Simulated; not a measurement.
# HfCl₃F: molecular dynamics (part 1 of 2)

System: HfCl₃F.
Method: RHF/def2-SVP.

One setting was made poor on purpose. It belongs to a series of runs on one base structure; here: dynamics from the start. Figures and captions count atoms from 1; the log counts them from 0 in places.

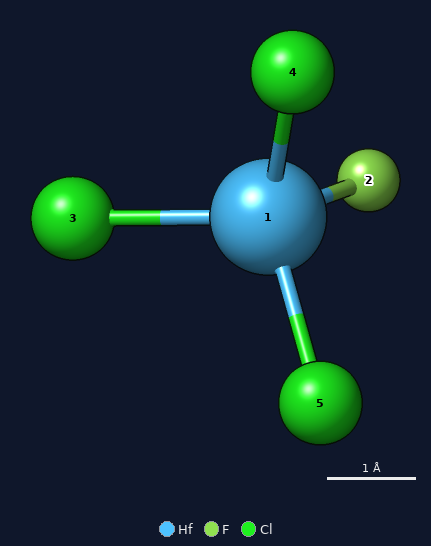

Figure 1. The structure as given in the input (ball-and-stick view, seen at a tilt; atoms are numbered from 1 in the order of the input). Sticks mark near contacts. Bond lengths as drawn: Cl–Hf 2.36 Å and F–Hf 1.90 Å.

## The input
```yaml
crystal:
  periodic: [false, false, false]
  atoms:
    - { symbol: Hf, position_ang: [0.000525, 0.0, -0.035968] }
    - { symbol: F, position_ang: [0.000246, 0.0, 1.859448] }
    - { symbol: Cl, position_ang: [2.236859, 0.0, -0.786748] }
    - { symbol: Cl, position_ang: [-1.117515, 1.936584, -0.787166] }
    - { symbol: Cl, position_ang: [-1.117515, -1.936584, -0.787166] }
basis:
  gaussian: { orbitals: def2-SVP }
hamiltonian:
  xc: hf
md:
  timestep: 8.0
  n_steps: 40
  ensemble: nvt_langevin
  temperature: 400.0
  initial_velocities: maxwell_boltzmann
  seed: 702848
  friction: 0.02
```

Run as:
```bash
dft run input.yaml --threads 1 --pin off --max-ram 2048MiB --backend cpu --events-out ev --progress --plain --runs-dir out
```

## Output
```
Engine: dft, aarch64-unknown-linux-gnu
Functional definition: HF
  exchange = exact_x
  correlation = 0
996 factors; integrals over basis functions are off by at most 3.9e-4 eV
mean field evaluation 1: about -41500.1027 eV, gradient 3.9e1 eV
mean field evaluation 2: about -41500.1903 eV, gradient 3.9e1 eV
mean field evaluation 4: about -41503.9046 eV, gradient 1.8e0 eV
mean field evaluation 8: about -41503.9359 eV, gradient 1.3e-1 eV
mean field -41503.93602824 eV, -1525.2415166595 hartree, gradient 8.0e-5 eV, S^2 0.000000; 0 other end points of the search recorded, 0 dependent functions left out
the calculation of the forces begins
reference -41503.93602824 eV, -1525.2415166595 hartree; 36, 36 occupied and 64, 64 virtual orbitals, 996 factors
md step     0: t =     0.00 fs  T =   320.0 K  F+E_penalty+E_count = -41503.93602824 eV  E_kin = 0.206816 eV  (38 SCF iters)
these checks for a lower state are left out or cut short: starts, cluster_reference, orbital_swaps, neighbouring_geometries, increment
996 factors; integrals over basis functions are off by at most 4.0e-4 eV
mean field evaluation 16: about -41503.9168 eV, gradient 1.0e0 eV
mean field -41503.91937030 eV, -1525.2409044916 hartree, gradient 1.0e-5 eV, S^2 0.000000; 0 other end points of the search recorded, 0 dependent functions left out
[... from here on the field's lines of each further geometry are left out, up to the last ...]
md step     1: t =     8.00 fs  T =   248.6 K  F+E_penalty+E_count = -41503.91937030 eV  E_kin = 0.160640 eV  (36 SCF iters)
md step     2: t =    16.00 fs  T =   202.8 K  F+E_penalty+E_count = -41503.88823727 eV  E_kin = 0.131060 eV  (37 SCF iters)
md step     3: t =    24.00 fs  T =   147.3 K  F+E_penalty+E_count = -41503.86791311 eV  E_kin = 0.095213 eV  (35 SCF iters)
md step     4: t =    32.00 fs  T =   165.9 K  F+E_penalty+E_count = -41503.85466985 eV  E_kin = 0.107233 eV  (37 SCF iters)
md step     5: t =    40.00 fs  T =   269.1 K  F+E_penalty+E_count = -41503.89286195 eV  E_kin = 0.173891 eV  (36 SCF iters)
md step     6: t =    48.00 fs  T =   273.2 K  F+E_penalty+E_count = -41503.86130722 eV  E_kin = 0.176569 eV  (36 SCF iters)
md step     7: t =    56.00 fs  T =   178.5 K  F+E_penalty+E_count = -41503.79658181 eV  E_kin = 0.115389 eV  (36 SCF iters)
md step     8: t =    64.00 fs  T =   237.0 K  F+E_penalty+E_count = -41503.80230977 eV  E_kin = 0.153164 eV  (35 SCF iters)
md step     9: t =    72.00 fs  T =   196.2 K  F+E_penalty+E_count = -41503.81516602 eV  E_kin = 0.126816 eV  (36 SCF iters)
md step    10: t =    80.00 fs  T =   229.9 K  F+E_penalty+E_count = -41503.78213273 eV  E_kin = 0.148605 eV  (36 SCF iters)
md step    11: t =    88.00 fs  T =   318.8 K  F+E_penalty+E_count = -41503.84113046 eV  E_kin = 0.206063 eV  (35 SCF iters)
md step    12: t =    96.00 fs  T =   407.5 K  F+E_penalty+E_count = -41503.77667906 eV  E_kin = 0.263358 eV  (37 SCF iters)
md step    13: t =   104.00 fs  T =   218.2 K  F+E_penalty+E_count = -41503.71935273 eV  E_kin = 0.140999 eV  (36 SCF iters)
md step    14: t =   112.00 fs  T =   321.0 K  F+E_penalty+E_count = -41503.81151772 eV  E_kin = 0.207465 eV  (36 SCF iters)
md step    15: t =   120.00 fs  T =   424.0 K  F+E_penalty+E_count = -41503.80928998 eV  E_kin = 0.274054 eV  (34 SCF iters)
md step    16: t =   128.00 fs  T =   362.2 K  F+E_penalty+E_count = -41503.78771006 eV  E_kin = 0.234099 eV  (36 SCF iters)
md step    17: t =   136.00 fs  T =   256.0 K  F+E_penalty+E_count = -41503.83663952 eV  E_kin = 0.165443 eV  (35 SCF iters)
md step    18: t =   144.00 fs  T =   243.3 K  F+E_penalty+E_count = -41503.80049424 eV  E_kin = 0.157226 eV  (35 SCF iters)
md step    19: t =   152.00 fs  T =   226.2 K  F+E_penalty+E_count = -41503.80003772 eV  E_kin = 0.146163 eV  (37 SCF iters)
md step    20: t =   160.00 fs  T =   239.6 K  F+E_penalty+E_count = -41503.83109581 eV  E_kin = 0.154875 eV  (36 SCF iters)
md step    21: t =   168.00 fs  T =   336.3 K  F+E_penalty+E_count = -41503.83625843 eV  E_kin = 0.217325 eV  (38 SCF iters)
md step    22: t =   176.00 fs  T =   261.6 K  F+E_penalty+E_count = -41503.81199653 eV  E_kin = 0.169097 eV  (37 SCF iters)
md step    23: t =   184.00 fs  T =   125.0 K  F+E_penalty+E_count = -41503.79887680 eV  E_kin = 0.080785 eV  (37 SCF iters)
md step    24: t =   192.00 fs  T =   191.4 K  F+E_penalty+E_count = -41503.79129274 eV  E_kin = 0.123687 eV  (37 SCF iters)
md step    25: t =   200.00 fs  T =   270.0 K  F+E_penalty+E_count = -41503.81193879 eV  E_kin = 0.174506 eV  (37 SCF iters)
md step    26: t =   208.00 fs  T =   258.2 K  F+E_penalty+E_count = -41503.83403031 eV  E_kin = 0.166864 eV  (36 SCF iters)
md step    27: t =   216.00 fs  T =   152.5 K  F+E_penalty+E_count = -41503.80134039 eV  E_kin = 0.098558 eV  (36 SCF iters)
md step    28: t =   224.00 fs  T =   136.9 K  F+E_penalty+E_count = -41503.78203210 eV  E_kin = 0.088481 eV  (36 SCF iters)
md step    29: t =   232.00 fs  T =   118.1 K  F+E_penalty+E_count = -41503.80853092 eV  E_kin = 0.076347 eV  (36 SCF iters)
md step    30: t =   240.00 fs  T =   230.4 K  F+E_penalty+E_count = -41503.85644042 eV  E_kin = 0.148890 eV  (36 SCF iters)
md step    31: t =   248.00 fs  T =   307.1 K  F+E_penalty+E_count = -41503.86270894 eV  E_kin = 0.198463 eV  (36 SCF iters)
md step    32: t =   256.00 fs  T =   232.7 K  F+E_penalty+E_count = -41503.83734820 eV  E_kin = 0.150363 eV  (36 SCF iters)
md step    33: t =   264.00 fs  T =   200.9 K  F+E_penalty+E_count = -41503.82893023 eV  E_kin = 0.129857 eV  (36 SCF iters)
md step    34: t =   272.00 fs  T =   276.8 K  F+E_penalty+E_count = -41503.85057094 eV  E_kin = 0.178876 eV  (36 SCF iters)
md step    35: t =   280.00 fs  T =   307.3 K  F+E_penalty+E_count = -41503.91524031 eV  E_kin = 0.198621 eV  (36 SCF iters)
md step    36: t =   288.00 fs  T =   279.2 K  F+E_penalty+E_count = -41503.88943736 eV  E_kin = 0.180416 eV  (36 SCF iters)
md step    37: t =   296.00 fs  T =   264.6 K  F+E_penalty+E_count = -41503.87218329 eV  E_kin = 0.171017 eV  (36 SCF iters)
md step    38: t =   304.00 fs  T =   256.8 K  F+E_penalty+E_count = -41503.87774558 eV  E_kin = 0.165973 eV  (36 SCF iters)
md step    39: t =   312.00 fs  T =   296.1 K  F+E_penalty+E_count = -41503.88673210 eV  E_kin = 0.191378 eV  (36 SCF iters)
the calculation of the forces begins
reference -41503.87927734 eV, -1525.2394311025 hartree; 36, 36 occupied and 64, 64 virtual orbitals, 996 factors
996 factors; integrals over basis functions are off by at most 3.9e-4 eV
mean field -41503.87927734 eV, -1525.2394311025 hartree, gradient 9.4e-6 eV, S^2 0.000000; 1 other end points of the search recorded, 0 dependent functions left out
the calculation of the forces begins
reference -41503.87927734 eV, -1525.2394311025 hartree; 36, 36 occupied and 64, 64 virtual orbitals, 996 factors
md step    40: t =   320.00 fs  T =   231.1 K  F+E_penalty+E_count = -41503.87927734 eV  E_kin = 0.149351 eV  (38 SCF iters)
```

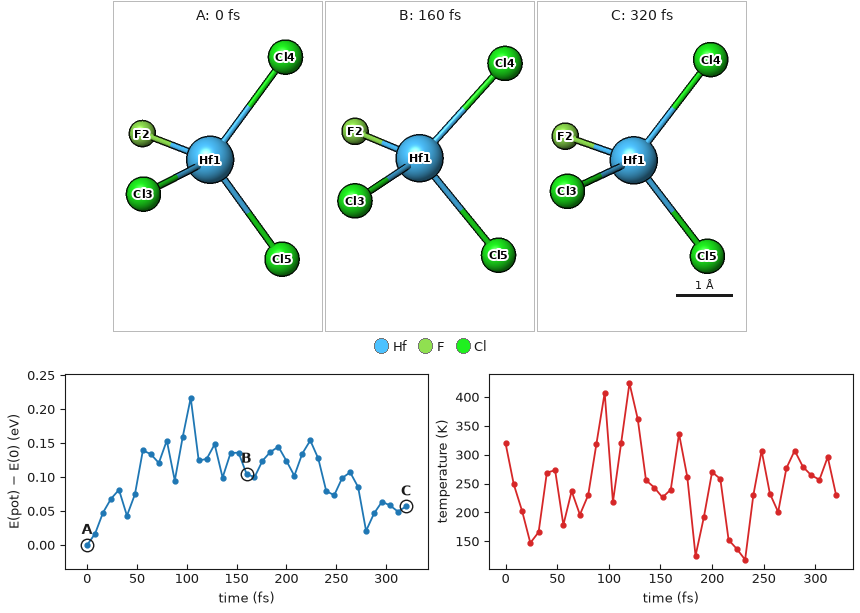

Figure 2. Frames of the molecular dynamics (ball-and-stick, seen at a tilt) above the curves, on which the letters mark them. The trajectory kept here has 41 frames over 320 fs. The temperature starts at 320 K, ranges from 118 to 424 K and averages 237 K over the second half. The potential energy ends 0.057 eV above its first value. After an unweighted best fit of the last frame on the first, the root-mean-square displacement is 0.07 Å.

```
Total energy: -41503.87927734 eV, -1525.2394311025 hartree
Atom 0 at     0.127941    -0.074044     0.076642 Å, force     1.038244     0.750095    -0.680660 eV/Å
Atom 1 at     0.239234    -0.213163     1.955125 Å, force    -0.036891     0.030080     0.278415 eV/Å
Atom 2 at     2.367117    -0.010090    -0.837455 Å, force    -0.802201    -0.139884     0.360392 eV/Å
Atom 3 at    -0.912047     1.941002    -0.621525 Å, force     0.035516    -0.206024     0.201567 eV/Å
Atom 4 at    -1.119548    -1.866933    -0.726135 Å, force    -0.234668    -0.434268    -0.159714 eV/Å
Dipole moment:    -0.095384    -0.076458     0.062310 e Å
```

## Trajectory as extended XYZ (Å, eV, eV/Å), 41 frames, from step=0 to step=40
```
5
Properties=species:S:1:pos:R:3:forces:R:3 step=0 time_fs=0.0 energy=-41503.93603 temperature=320.0
Hf    0.0005    0.0000   -0.0360    0.0005   0.0000   0.0164
F     0.0002    0.0000    1.8594    0.0000   0.0000  -0.0192
Cl    2.2369    0.0000   -0.7867    0.0011   0.0000   0.0011
Cl   -1.1175    1.9366   -0.7872   -0.0008   0.0015   0.0009
Cl   -1.1175   -1.9366   -0.7872   -0.0008  -0.0015   0.0009
5
Properties=species:S:1:pos:R:3:forces:R:3 step=1 time_fs=8.0 energy=-41503.91937 temperature=248.6
Hf    0.0046   -0.0083   -0.0439   -0.5997   0.1376   0.7305
F    -0.0012    0.0187    1.8681    0.0374  -0.0697  -0.5172
Cl    2.2112    0.0012   -0.7852    0.5008   0.0078  -0.1757
Cl   -1.1236    1.9540   -0.7325    0.0557  -0.1126  -0.0376
Cl   -1.0965   -1.9596   -0.7926    0.0057   0.0369  -0.0001
5
Properties=species:S:1:pos:R:3:forces:R:3 step=2 time_fs=16.0 energy=-41503.88824 temperature=202.8
Hf    0.0113   -0.0173   -0.0508   -1.1099   0.1746   1.0936
F     0.0167    0.0340    1.8659    0.0534  -0.1273  -0.6601
Cl    2.1929   -0.0143   -0.7863    0.9662   0.0243  -0.3486
Cl   -1.1318    1.9577   -0.6859    0.0786  -0.1427  -0.0902
Cl   -1.0814   -1.9822   -0.7877    0.0117   0.0711   0.0054
5
Properties=species:S:1:pos:R:3:forces:R:3 step=3 time_fs=24.0 energy=-41503.86791 temperature=147.3
Hf    0.0161   -0.0224   -0.0527   -1.3559   0.2680   0.3885
F     0.0462    0.0478    1.8330    0.0616  -0.1457   0.2551
Cl    2.1778   -0.0346   -0.7966    1.3278   0.0363  -0.4793
Cl   -1.1402    1.9557   -0.6491    0.0503  -0.0811  -0.1378
Cl   -1.0693   -1.9846   -0.7840   -0.0838  -0.0775  -0.0265
5
Properties=species:S:1:pos:R:3:forces:R:3 step=4 time_fs=32.0 energy=-41503.85467 temperature=165.9
Hf    0.0184   -0.0250   -0.0545   -1.0590   0.2685  -0.3783
F     0.0620    0.0700    1.8063    0.0786  -0.1531   1.0565
Cl    2.1845   -0.0583   -0.8132    1.1842   0.0456  -0.4319
Cl   -1.1457    1.9445   -0.6273   -0.0262   0.0664  -0.2002
Cl   -1.0689   -1.9734   -0.7930   -0.1775  -0.2276  -0.0462
5
Properties=species:S:1:pos:R:3:forces:R:3 step=5 time_fs=40.0 energy=-41503.89286 temperature=269.1
Hf    0.0150   -0.0276   -0.0589    0.0662   0.1657   0.0816
F     0.0518    0.0820    1.8210    0.0535  -0.2007   0.3871
Cl    2.2238   -0.0836   -0.8431    0.2913   0.0768  -0.1192
Cl   -1.1501    1.9202   -0.6280   -0.1550   0.2810  -0.2784
Cl   -1.0647   -1.9639   -0.8080   -0.2560  -0.3228  -0.0711
5
Properties=species:S:1:pos:R:3:forces:R:3 step=6 time_fs=48.0 energy=-41503.86131 temperature=273.2
Hf    0.0053   -0.0295   -0.0607    1.1892   0.1835   0.8798
F     0.0260    0.0830    1.8530    0.0388  -0.2453  -0.6392
Cl    2.2647   -0.1139   -0.8830   -0.6176   0.1239   0.2174
Cl   -1.1586    1.8994   -0.6426   -0.2415   0.4106  -0.3241
Cl   -1.0616   -1.9554   -0.8066   -0.3689  -0.4726  -0.1338
5
Properties=species:S:1:pos:R:3:forces:R:3 step=7 time_fs=56.0 energy=-41503.79658 temperature=178.5
Hf    0.0019   -0.0312   -0.0618    1.6303   0.2648   1.2627
F     0.0023    0.0804    1.8736    0.0646  -0.2639  -1.2367
Cl    2.2964   -0.1494   -0.9103   -1.1415   0.1711   0.4203
Cl   -1.1779    1.8894   -0.6512   -0.1706   0.3238  -0.2994
Cl   -1.0803   -1.9450   -0.7978   -0.3828  -0.4958  -0.1468
5
Properties=species:S:1:pos:R:3:forces:R:3 step=8 time_fs=64.0 energy=-41503.80231 temperature=237.0
Hf    0.0061   -0.0313   -0.0590    1.4517   0.1250   0.4452
F    -0.0160    0.0643    1.8553    0.0966  -0.2038  -0.7225
Cl    2.3204   -0.1780   -0.9122   -1.3576   0.2081   0.5133
Cl   -1.2047    1.8831   -0.6666    0.0126   0.1117  -0.1995
Cl   -1.1141   -1.9399   -0.8011   -0.2033  -0.2409  -0.0364
5
Properties=species:S:1:pos:R:3:forces:R:3 step=9 time_fs=72.0 energy=-41503.81517 temperature=196.2
Hf    0.0134   -0.0263   -0.0550    0.8738  -0.2962  -1.4556
F    -0.0375    0.0346    1.8066    0.1019  -0.0976   0.9223
Cl    2.3190   -0.1832   -0.9008   -1.2157   0.2153   0.4941
Cl   -1.2253    1.8799   -0.6812    0.1459  -0.0025  -0.1055
Cl   -1.1476   -1.9444   -0.8167    0.0941   0.1809   0.1447
5
Properties=species:S:1:pos:R:3:forces:R:3 step=10 time_fs=80.0 energy=-41503.78213 temperature=229.9
Hf    0.0259   -0.0197   -0.0571    0.0708  -0.7455  -2.8152
F    -0.0585    0.0019    1.7677    0.0805  -0.0542   2.3253
Cl    2.2951   -0.1688   -0.8764   -0.6718   0.1847   0.3162
Cl   -1.2327    1.8740   -0.6797    0.1528   0.0756  -0.0996
Cl   -1.1756   -1.9524   -0.8291    0.3677   0.5394   0.2732
5
Properties=species:S:1:pos:R:3:forces:R:3 step=11 time_fs=88.0 energy=-41503.84113 temperature=318.8
Hf    0.0441   -0.0175   -0.0676   -0.9767  -0.9672  -0.9407
F    -0.0716   -0.0359    1.7977    0.1880  -0.0285   0.7456
Cl    2.2716   -0.1569   -0.8451    0.0455   0.1387   0.0285
Cl   -1.2362    1.8593   -0.6875    0.1804   0.1333  -0.1197
Cl   -1.2001   -1.9496   -0.8305    0.5629   0.7237   0.2864
5
Properties=species:S:1:pos:R:3:forces:R:3 step=12 time_fs=96.0 energy=-41503.77668 temperature=407.5
Hf    0.0627   -0.0258   -0.0781   -2.0457  -0.8724   1.7109
F    -0.0938   -0.0837    1.8649    0.3916   0.0722  -1.5063
Cl    2.2494   -0.1622   -0.8242    0.8305   0.0890  -0.2741
Cl   -1.2361    1.8383   -0.7093    0.2620   0.1018  -0.1170
Cl   -1.2002   -1.9332   -0.8313    0.5616   0.6094   0.1865
```

Run time: a run of the calculation behind this (5 atoms in its input) needed 1.8 min (wall time) on one thread of Arm Neoverse V2, with a peak memory of 0.2 GiB. The host was shared with other jobs. The program was a development build.
